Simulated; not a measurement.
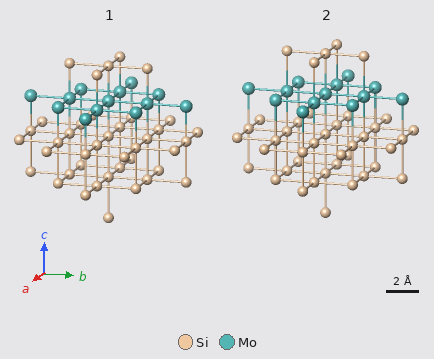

Two geometries of a crystal of Si3Mo (a generated structure, set up in P4/mmm) (coarse preliminary run), drawn at one scale. One is the start of a relaxation, the other its converged end. The picture is a ball-and-stick view of the atoms within 5.8 Å of the atom that moves most (axes of the cell of the calculation), seen slightly off an axis.

The calculation used DFT PBE, scalar-relativistic, plane waves, PAW. Settings: plane-wave cutoff 420 eV; k-point mesh 6 × 6 × 2; occupations gaussian; smearing width 0.1 eV; no spin polarisation; cell and atoms relaxed; force threshold 0.04 eV/Å; at most 70 steps.

Which of the two is the end point?

Answer. Structure 2 is the relaxed one. After 4 accepted moves (5 points after the start) the energy has fallen by 225 meV per atom. The largest force component goes from 3.1 to 0.0043 eV/Å. Pressure: 10.87 GPa at the start and −0.02 GPa at the end. The SCF was repeated once at an unchanged geometry on a basis and grid sized afresh for the cell, which shifted the energy by 0.1 meV per atom at most. The largest moves relative to the cell, 0.22 Å, are those of Si atoms. Mo stays in place. The drawn cell changes as follows: a = b 2.548 → 2.521 Å (−1.1 %), c 9.829 → 10.296 Å (+4.7 %); the volume changes by +2.5 %. Near-neighbour distances that change, for instance: Mo–Si 2.273 → 2.606 Å, Si–Si 2.642 → 2.542 Å, Mo–Mo 2.548 → 2.521 Å, Si–Si 2.548 → 2.521 Å. The space group stays P4/mmm (No. 123).

Limits of the set-up: the k-point mesh may be coarse for a cell with partly filled bands.

Cost: the PBE cell relaxation behind this (4 atoms in its input) took 12 s of wall time on one thread of Intel Xeon at 2.7 GHz, with a peak memory of 0.36 GiB. The command was `dft run input.yaml --threads 1 --pin off --max-ram 2560MiB --backend cpu --events-out ev --progress --plain --runs-dir out`. The host was shared, and the program was a development build.
